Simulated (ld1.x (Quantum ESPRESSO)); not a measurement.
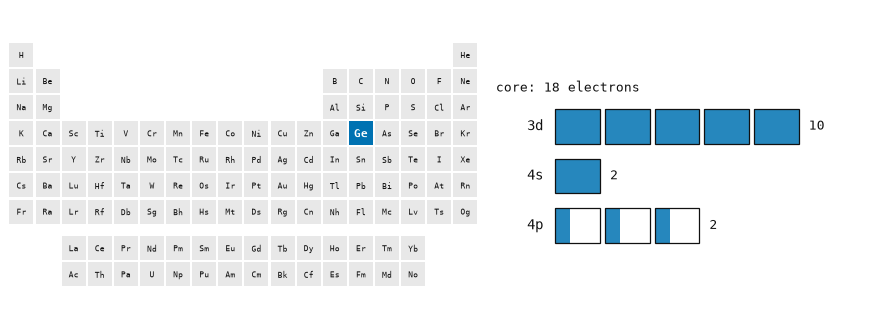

Left, the place of germanium in the periodic table; right, the valence shells of the reference configuration: a box for each of the 2l + 1 orbitals, shaded by the share of the shell that is filled, with the electron count at the right.

**Pseudopotential generation for Ge (part 1 of 2)**

Germanium (Ge, Z = 32), core [Ar], reference valence 3d10 4s2 4p2, valence charge 14. Computed at this level: TM semilocal potential, PW91, scalar-relativistic, made with ld1.x (Quantum ESPRESSO) 7.5.

## Input file
```
 &input
   title='Ge', zed=32., rel=1, dft='PW91', iswitch=3,
   config='[Ar] 3d10 4s2 4p2',
   nld=3, rlderiv=1.85, eminld=-4.0, emaxld=5.0, deld=0.02
 /
 &inputp
   pseudotype=1, tm=.true., lloc=2,
   nlcc=.false.,
   file_pseudopw='Ge.pp', file_wfcaegen='ae.wfc', file_wfcncgen='nc.wfc'
 /
3
4S  1  0   2.00   0.00  1.70  1.70  0.0
4P  2  1   2.00   0.00  1.50  1.50  0.0
3D  3  2  10.00   0.00  0.70  0.70  0.0
 &test
   configts(1)='3d10 4s2 4p2'
 /
```

## Input of the test run
```
 &input
   title='Ge', zed=32., rel=1, dft='PW91', iswitch=2,
   config='[Ar] 3d10 4s2 4p2'
 /
 &test
   file_pseudo='Ge.pp', nconf=8,
   configts(1)='3d10 4s2 4p2',
   configts(2)='3d10 4s2 4p1',
   configts(3)='3d10 4s2 4p0',
   configts(4)='3d10 4s1 4p0',
   configts(5)='3d10 4s0 4p4',
   configts(6)='3d10 4s0 4p0',
   configts(7)='3d10 4s2 4p1.5',
   configts(8)='3d9 4s2 4p3'
 /
```

Command:
```bash
ld1.x < Ge.in > Ge.out
```

## Log
```
     Program LD1 v.7.5
     --------------------------- All-electron run ----------------------------

     Ge
     scalar relativistic calculation

     atomic number is 32.00
     dft =PW91   lsd =0 sic =0 latt =0  beta=0.20 tr2=1.0E-14
     Exchange-correlation= PW91
                           (   1   4   2   2   0   0   0)
     mesh =1207 r(mesh) = 100.41023 a.u. xmin = -7.00 dx = 0.01250
     1 Ry =  13.60569312 eV, c = 137.03599908

     n l     nl                  e(Ry)          e(Ha)          e(eV)
     1 0     1S 1( 2.00)      -805.7836      -402.8918    -10963.2448
     2 0     2S 1( 2.00)      -100.8457       -50.4229     -1372.0762
     2 1     2P 1( 6.00)       -88.1398       -44.0699     -1199.2027
     3 0     3S 1( 2.00)       -12.3831        -6.1915      -168.4803
     3 1     3P 1( 6.00)        -8.5016        -4.2508      -115.6695
     3 2     3D 1(10.00)        -2.1603        -1.0802       -29.3926
     4 0     4S 1( 2.00)        -0.8676        -0.4338       -11.8043
     4 1     4P 1( 2.00)        -0.2896        -0.1448        -3.9405

     final scf error:  1.6E-15 reached in  32 iterations

     Etot =   -4198.616591 Ry,   -2099.308295 Ha,  -57125.088873 eV

     Ekin =    4274.586704 Ry,    2137.293352 Ha,   58158.714924 eV
     Encl =  -10118.008076 Ry,   -5059.004038 Ha, -137662.512892 eV
     Eh   =    1804.770702 Ry,     902.385351 Ha,   24555.156332 eV
     Exc  =    -159.965921 Ry,     -79.982961 Ha,   -2176.447237 eV

     normalization and overlap integrals

     s(1S/1S) =  1.000000  <r> =   0.0470  <r2> =    0.0030  r(max) =   0.0309
     s(2S/2S) =  1.000000  <r> =   0.2100  <r2> =    0.0520  r(max) =   0.1754
     s(2P/2P) =  1.000000  <r> =   0.1837  <r2> =    0.0413  r(max) =   0.1418
     s(3S/3S) =  1.000000  <r> =   0.6242  <r2> =    0.4496  r(max) =   0.5402
     s(3P/3P) =  1.000000  <r> =   0.6470  <r2> =    0.4929  r(max) =   0.5402
     s(3D/3D) =  1.000000  <r> =   0.7365  <r2> =    0.6969  r(max) =   0.5012
     s(4S/4S) =  1.000000  <r> =   2.1124  <r2> =    5.1642  r(max) =   1.7494
     s(4P/4P) =  1.000000  <r> =   2.8946  <r2> =   10.0485  r(max) =   2.2184

     ------------------------ End of All-electron run ------------------------

     --------------------- Generating NC pseudopotential ---------------------

      Generating local pot.: lloc=2, matching radius rcloc =   0.7000

      Wfc   4S  rcut= 1.706  Using Troullier-Martins method

      Wfc   4P  rcut= 1.506  Using Troullier-Martins method

     ------------------- End of pseudopotential generation -------------------

     --------------------------- All-electron run ----------------------------

     Ge
     scalar relativistic calculation

     atomic number is 32.00
     dft =PW91   lsd =0 sic =0 latt =0  beta=0.20 tr2=1.0E-14
     Exchange-correlation= PW91
                           (   1   4   2   2   0   0   0)
     mesh =1207 r(mesh) = 100.41023 a.u. xmin = -7.00 dx = 0.01250
     1 Ry =  13.60569312 eV, c = 137.03599908

     n l     nl                  e(Ry)          e(Ha)          e(eV)
     1 0     1S 1( 2.00)      -805.7836      -402.8918    -10963.2448
     2 0     2S 1( 2.00)      -100.8457       -50.4229     -1372.0762
     2 1     2P 1( 6.00)       -88.1398       -44.0699     -1199.2027
     3 0     3S 1( 2.00)       -12.3831        -6.1915      -168.4803
     3 1     3P 1( 6.00)        -8.5016        -4.2508      -115.6695
     3 2     3D 1(10.00)        -2.1603        -1.0802       -29.3926
     4 0     4S 1( 2.00)        -0.8676        -0.4338       -11.8043
     4 1     4P 1( 2.00)        -0.2896        -0.1448        -3.9405

     final scf error:  1.6E-15 reached in  32 iterations

     Etot =   -4198.616591 Ry,   -2099.308295 Ha,  -57125.088873 eV

     Ekin =    4274.586704 Ry,    2137.293352 Ha,   58158.714924 eV
     Encl =  -10118.008076 Ry,   -5059.004038 Ha, -137662.512892 eV
     Eh   =    1804.770702 Ry,     902.385351 Ha,   24555.156332 eV
     Exc  =    -159.965921 Ry,     -79.982961 Ha,   -2176.447237 eV

     normalization and overlap integrals

     s(1S/1S) =  1.000000  <r> =   0.0470  <r2> =    0.0030  r(max) =   0.0309
     s(2S/2S) =  1.000000  <r> =   0.2100  <r2> =    0.0520  r(max) =   0.1754
     s(2P/2P) =  1.000000  <r> =   0.1837  <r2> =    0.0413  r(max) =   0.1418
     s(3S/3S) =  1.000000  <r> =   0.6242  <r2> =    0.4496  r(max) =   0.5402
     s(3P/3P) =  1.000000  <r> =   0.6470  <r2> =    0.4929  r(max) =   0.5402
     s(3D/3D) =  1.000000  <r> =   0.7365  <r2> =    0.6969  r(max) =   0.5012
     s(4S/4S) =  1.000000  <r> =   2.1124  <r2> =    5.1642  r(max) =   1.7494
     s(4P/4P) =  1.000000  <r> =   2.8946  <r2> =   10.0485  r(max) =   2.2184

     ------------------------ End of All-electron run ------------------------

     Computing logarithmic derivative in   1.85064
     Message from routine run_pseudo:
     Warning: convergence not achieved
     Computing logarithmic derivative in   1.85064
     Computing the partial wave expansion
     R is outside the sphere for l=    0 j= 0.00
     R is outside the sphere for l=    1 j= 0.00
       no projector for channel:   2

     ---------------------- Testing the pseudopotential ----------------------

     Ge
     scalar relativistic calculation

     atomic number is 32.00   valence charge is 14.00
     dft =PW91   lsd =0 sic =0 latt =0  beta=0.20 tr2=1.0E-14
     mesh =1207 r(mesh) = 100.41023 xmin = -7.00 dx = 0.01250

     n l     nl             e AE (Ry)        e PS (Ry)    De AE-PS (Ry)
     3 2     3D   1(10.00)       -2.16031       -2.16028       -0.00004
     1 0     4S   1( 2.00)       -0.86760       -0.86761        0.00000
     2 1     4P   1( 2.00)       -0.28962       -0.28961       -0.00001

     eps = 1.6E-10  iter =201

     Etot =   -4198.616591 Ry,   -2099.308295 Ha,  -57125.088873 eV
     Etotps =  -186.127441 Ry,     -93.063721 Ha,   -2532.392850 eV

     Ekin =     282.417805 Ry,     141.208902 Ha,    3842.489981 eV
     Encl =    -616.308399 Ry,    -308.154200 Ha,   -8385.302950 eV
     Ehrt =     169.166589 Ry,      84.583294 Ha,    2301.628694 eV
     Ecxc =     -23.295856 Ry,     -11.647928 Ha,    -316.956268 eV
     Epseu=       1.892420 Ry,       0.946210 Ha,      25.747692 eV

     ---------------------- End of pseudopotential test ----------------------
```

## Output of the test run (extracts)
```
     ---------------------- Testing the pseudopotential ----------------------

     Ge
     scalar relativistic calculation

     atomic number is 32.00   valence charge is 14.00
     dft =PW91   lsd =0 sic =0 latt =0  beta=0.20 tr2=1.0E-14
     mesh =1207 r(mesh) = 100.41023 xmin = -7.00 dx = 0.01250

     n l     nl             e AE (Ry)        e PS (Ry)    De AE-PS (Ry)
     3 2     3D   1(10.00)       -2.16031       -2.16028       -0.00004
     1 0     4S   1( 2.00)       -0.86760       -0.86761        0.00000
     2 1     4P   1( 2.00)       -0.28962       -0.28961       -0.00001

     eps = 1.5E-10  iter =201

     Etot =   -4198.616591 Ry,   -2099.308295 Ha,  -57125.088873 eV
     Etotps =  -186.127441 Ry,     -93.063721 Ha,   -2532.392850 eV

     Ekin =     281.611501 Ry,     140.805750 Ha,    3831.519661 eV
     Encl =    -616.308399 Ry,    -308.154200 Ha,   -8385.302950 eV
     Ehrt =     169.166589 Ry,      84.583294 Ha,    2301.628694 eV
     Ecxc =     -23.295856 Ry,     -11.647928 Ha,    -316.956268 eV
     Epseu=       2.698724 Ry,       1.349362 Ha,      36.718012 eV

     ---------------------- End of pseudopotential test ----------------------

     ---------------------- Testing the pseudopotential ----------------------

     Ge
     scalar relativistic calculation

     atomic number is 32.00   valence charge is 14.00
     dft =PW91   lsd =0 sic =0 latt =0  beta=0.20 tr2=1.0E-14
     mesh =1207 r(mesh) = 100.41023 xmin = -7.00 dx = 0.01250

     n l     nl             e AE (Ry)        e PS (Ry)    De AE-PS (Ry)
     3 2     3D   1(10.00)       -2.82421       -2.82071       -0.00351
     1 0     4S   1( 2.00)       -1.46678       -1.46647       -0.00031
     2 1     4P   1( 1.00)       -0.83154       -0.83135       -0.00018

     eps = 1.2E-10  iter =201

     Etot =   -4198.065195 Ry,   -2099.032598 Ha,  -57117.586756 eV
     Etotps =  -185.576064 Ry,     -92.788032 Ha,   -2524.890976 eV
     dEtot_ae =       0.551395 Ry
     dEtot_ps =       0.551378 Ry,   Delta E=       0.000018 Ry

     Ekin =     281.407811 Ry,     140.703905 Ha,    3828.748315 eV
     Encl =    -607.184034 Ry,    -303.592017 Ha,   -8261.159636 eV
     Ehrt =     160.426643 Ry,      80.213322 Ha,    2182.715676 eV
     Ecxc =     -22.857621 Ry,     -11.428810 Ha,    -310.993776 eV
     Epseu=       2.631137 Ry,       1.315569 Ha,      35.798445 eV

     ---------------------- End of pseudopotential test ----------------------

     ---------------------- Testing the pseudopotential ----------------------

     Ge
     scalar relativistic calculation

     atomic number is 32.00   valence charge is 14.00
     dft =PW91   lsd =0 sic =0 latt =0  beta=0.20 tr2=1.0E-14
     mesh =1207 r(mesh) = 100.41023 xmin = -7.00 dx = 0.01250

     n l     nl             e AE (Ry)        e PS (Ry)    De AE-PS (Ry)
     3 2     3D   1(10.00)       -3.62508       -3.61618       -0.00890  !
     1 0     4S   1( 2.00)       -2.15829       -2.15772       -0.00057
     2 1     4P   1( 0.00)       -1.46297       -1.46282       -0.00015

     eps = 3.7E-11  iter =201

     Etot =   -4196.924196 Ry,   -2098.462098 Ha,  -57102.062670 eV
     Etotps =  -184.435108 Ry,     -92.217554 Ha,   -2509.367480 eV
     dEtot_ae =       1.692395 Ry
     dEtot_ps =       1.692333 Ry,   Delta E=       0.000061 Ry

     Ekin =     281.246515 Ry,     140.623257 Ha,    3826.553772 eV
     Encl =    -596.324483 Ry,    -298.162242 Ha,   -8113.407919 eV
     Ehrt =     150.623314 Ry,      75.311657 Ha,    2049.334584 eV
     Ecxc =     -22.349734 Ry,     -11.174867 Ha,    -304.083628 eV
     Epseu=       2.369281 Ry,       1.184640 Ha,      32.235709 eV

     ---------------------- End of pseudopotential test ----------------------

     ---------------------- Testing the pseudopotential ----------------------

     Ge
     scalar relativistic calculation

     atomic number is 32.00   valence charge is 14.00
     dft =PW91   lsd =0 sic =0 latt =0  beta=0.20 tr2=1.0E-14
     mesh =1207 r(mesh) = 100.41023 xmin = -7.00 dx = 0.01250

     n l     nl             e AE (Ry)        e PS (Ry)    De AE-PS (Ry)
     3 2     3D   1(10.00)       -4.64750       -4.62640       -0.02110  !
     1 0     4S   1( 1.00)       -2.97989       -2.97672       -0.00317
     2 1     4P   1( 0.00)       -2.21561       -2.21463       -0.00098

     eps = 5.7E-12  iter =201

     Etot =   -4194.359041 Ry,   -2097.179521 Ha,  -57067.161960 eV
     Etotps =  -181.871239 Ry,     -90.935619 Ha,   -2474.484261 eV
     dEtot_ae =       4.257550 Ry
     dEtot_ps =       4.256203 Ry,   Delta E=       0.001347 Ry

     Ekin =     282.247303 Ry,     141.123652 Ha,    3840.170192 eV
     Encl =    -582.895473 Ry,    -291.447736 Ha,   -7930.696924 eV
     Ehrt =     139.096036 Ry,      69.548018 Ha,    1892.497985 eV
     Ecxc =     -21.715727 Ry,     -10.857864 Ha,    -295.457523 eV
     Epseu=       1.396622 Ry,       0.698311 Ha,      19.002008 eV

     ---------------------- End of pseudopotential test ----------------------

     ---------------------- Testing the pseudopotential ----------------------

     Ge
     scalar relativistic calculation

     atomic number is 32.00   valence charge is 14.00
     dft =PW91   lsd =0 sic =0 latt =0  beta=0.20 tr2=1.0E-14
     mesh =1207 r(mesh) = 100.41023 xmin = -7.00 dx = 0.01250

     n l     nl             e AE (Ry)        e PS (Ry)    De AE-PS (Ry)
     3 2     3D   1(10.00)       -2.40671       -2.39853       -0.00818  !
     1 0     4S   1( 0.00)       -1.00109       -0.99982       -0.00127
     2 1     4P   1( 4.00)       -0.38593       -0.38553       -0.00040

     eps = 9.8E-15  iter = 20

     Etot =   -4197.422023 Ry,   -2098.711011 Ha,  -57108.835949 eV
     Etotps =  -184.933541 Ry,     -92.466770 Ha,   -2516.149004 eV
     dEtot_ae =       1.194568 Ry
     dEtot_ps =       1.193901 Ry,   Delta E=       0.000667 Ry

     Ekin =     283.394627 Ry,     141.697313 Ha,    3855.780326 eV
     Encl =    -613.491939 Ry,    -306.745969 Ha,   -8346.983054 eV
     Ehrt =     166.303330 Ry,      83.151665 Ha,    2262.672074 eV
     Ecxc =     -23.116185 Ry,     -11.558092 Ha,    -314.511713 eV
     Epseu=       1.976626 Ry,       0.988313 Ha,      26.893362 eV

     ---------------------- End of pseudopotential test ----------------------

     ---------------------- Testing the pseudopotential ----------------------

     Ge
     scalar relativistic calculation

     atomic number is 32.00   valence charge is 14.00
     dft =PW91   lsd =0 sic =0 latt =0  beta=0.20 tr2=1.0E-14
     mesh =1207 r(mesh) = 100.41023 xmin = -7.00 dx = 0.01250

     n l     nl             e AE (Ry)        e PS (Ry)    De AE-PS (Ry)
     3 2     3D   1(10.00)       -5.74590       -5.70792       -0.03798  !
     1 0     4S   1( 0.00)       -3.86015       -3.84549       -0.01466  !
     2 1     4P   1( 0.00)       -3.02864       -3.02035       -0.00829  !

     eps = 6.1E-15  iter = 12

     Etot =   -4190.946452 Ry,   -2095.473226 Ha,  -57020.731317 eV
     Etotps =  -178.466098 Ry,     -89.233049 Ha,   -2428.154957 eV
     dEtot_ae =       7.670139 Ry
     dEtot_ps =       7.661344 Ry,   Delta E=       0.008795 Ry

     Ekin =     283.608043 Ry,     141.804021 Ha,    3858.683996 eV
     Encl =    -568.636875 Ry,    -284.318437 Ha,   -7736.698817 eV
     Ehrt =     127.675103 Ry,      63.837552 Ha,    1737.108272 eV
     Ecxc =     -21.112369 Ry,     -10.556184 Ha,    -287.248408 eV

     ---------------------- End of pseudopotential test ----------------------
```

(Continued in part 2.) Outcome of the run: generated; 3d isn't converged at 400 Ry in the Bessel test.

Run time: the calculation behind this took 2.6 s on one thread (processor not recorded).
